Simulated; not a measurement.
# Bridging oxygens in 71SiO₂–29Al₂O₃ (mol %) glass

A 71SiO₂–29Al₂O₃ (mol %) glass at 2.53 g/cm³. 100 atoms were held at 5000 K as a melt, then quenched to 300 K at 50 K/ps, with the pair potential of Pedone and co-workers (2006). After that cell and atoms were relaxed with PBE, which took the density from 2.48 to 2.53 g/cm³.

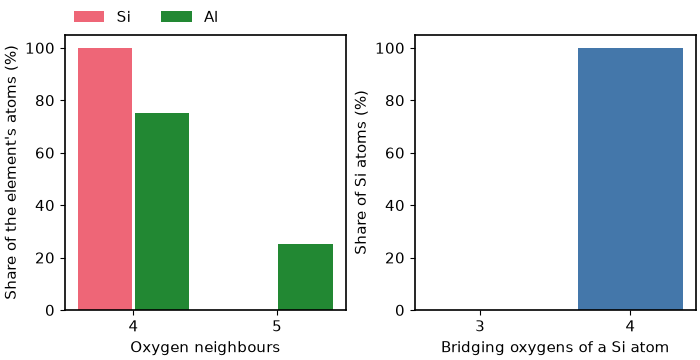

All 20 Si atoms have four oxygen neighbours. Of the 16 Al atoms 12 have four oxygen neighbours and 4 have five. An oxygen bridges where it is bound to two or more Si or Al atoms: all 64 oxygens do. On average a Si atom has 4.00 bridging oxygens. Of the 97 pairs of neighbouring units (each a Si or Al atom with its oxygens), 90 share a corner and 7 an edge.

Values given without a source come from calculations.

Measured cost: 3.8 min on 4 threads of Arm Neoverse V1, shared host (cell relaxation, PBE, Al4Si5O16, 100 atoms, k-mesh 1×1×1, cutoff 420 eV).
